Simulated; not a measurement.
# Sc on the Mg(0001) surface

Sc atoms on one face of a Mg(0001) slab of four planes, one for every nine atoms of the outermost plane. The atoms were relaxed with PBE. Deeper planes are drawn paler.

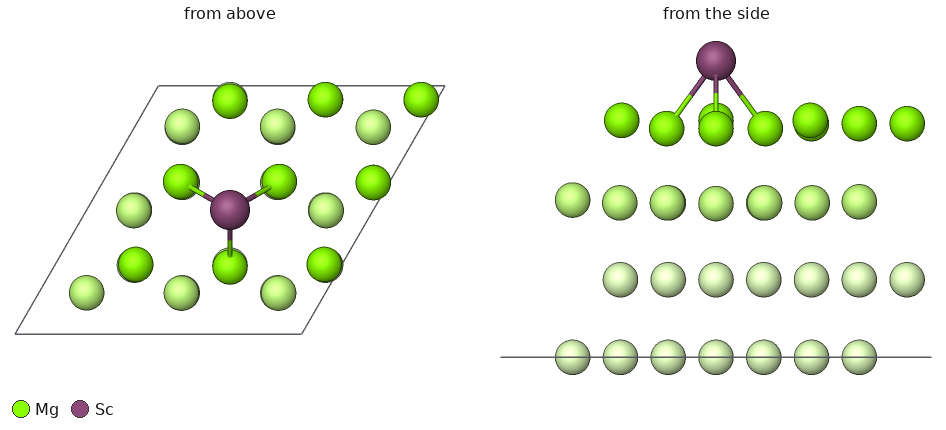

Each Sc sits in a hollow between three atoms, 2.13 Å above the outermost plane of Mg, with Sc–Mg distances of 2.97 Å. An atom of the second plane lies straight below, which makes it the hcp hollow. Whether another site would be lower in energy isn't told by this run.

Run time: 5.7 min on 4 threads of Arm Neoverse V2, shared host (relaxation of atoms, PBE, Mg36Sc, 37 atoms, k-mesh 4×4×1, cutoff 420 eV).
